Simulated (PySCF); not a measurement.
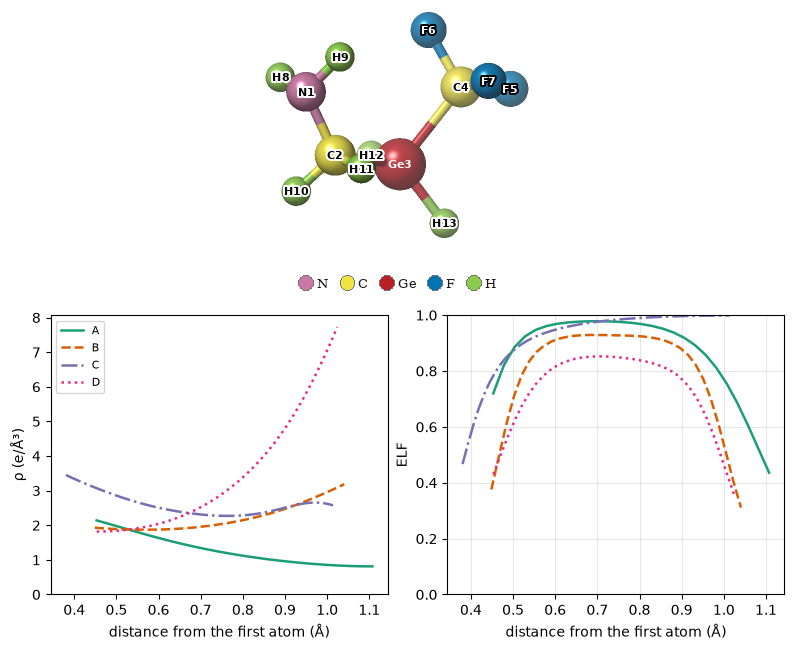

The picture shows: C₂H₆F₃GeN (SMILES N[CH2][GeH2][C](F)(F)F). Total electron density and electron localisation function along straight lines between neighbouring atoms. The curves leave out the atomic cores. The structure is drawn too.

Geometry: GFN2-xTB.

Method: PySCF, PBE0/def2-SVPD, SCF density, gas phase.

```xyz
13

N     1.6442    0.3920    1.0989
C     1.3795    0.5350   -0.3045
Ge   -0.2218   -0.4929   -1.0346
C    -1.7463   -0.1411    0.2325
F    -2.9148   -0.6603   -0.1778
F    -1.5005   -0.6718    1.4516
F    -1.9609    1.1740    0.4384
H     1.8266   -0.5716    1.3562
H     0.8806    0.7394    1.6689
H     2.2642    0.2199   -0.8611
H     1.2123    1.5927   -0.5241
H    -0.1108   -1.9960   -0.9692
H    -0.7568   -0.1187   -2.3930
```

### Which curve belongs to which contact (C–F, C–Ge, C–N and N–H)? The first atom named is at distance zero.

Curve A: C–Ge (2.01 Å): the density is about 0.85 e/Å³ at the midpoint; the ELF peaks at about 1 in the valence shell of C, 0.7 Å from its nucleus, and is about 0.75 at the midpoint. Curve B: C–N (1.44 Å): the density is about 2 e/Å³ at the midpoint; the ELF peaks at about 0.95 between the atoms: a shared electron pair. Curve C: N–H (1.01 Å): the density is about 2.8 e/Å³ at the midpoint; the ELF climbs to about 1 towards the hydrogen, as it does in any bond to H (a covalent bond by its length). Curve D: C–F (1.34 Å): ρ at the midpoint is about 2.4 e/Å³; the ELF peaks at about 0.85 between the atoms, as expected for a shared but strongly polarised pair.

Time and hardware: the TDDFT PBE0/def2-SVPD run behind this (13 atoms in its input) took 43 s of wall time on one thread of Arm Neoverse V1, with a peak memory of 0.88 GiB. The host was shared with other jobs.
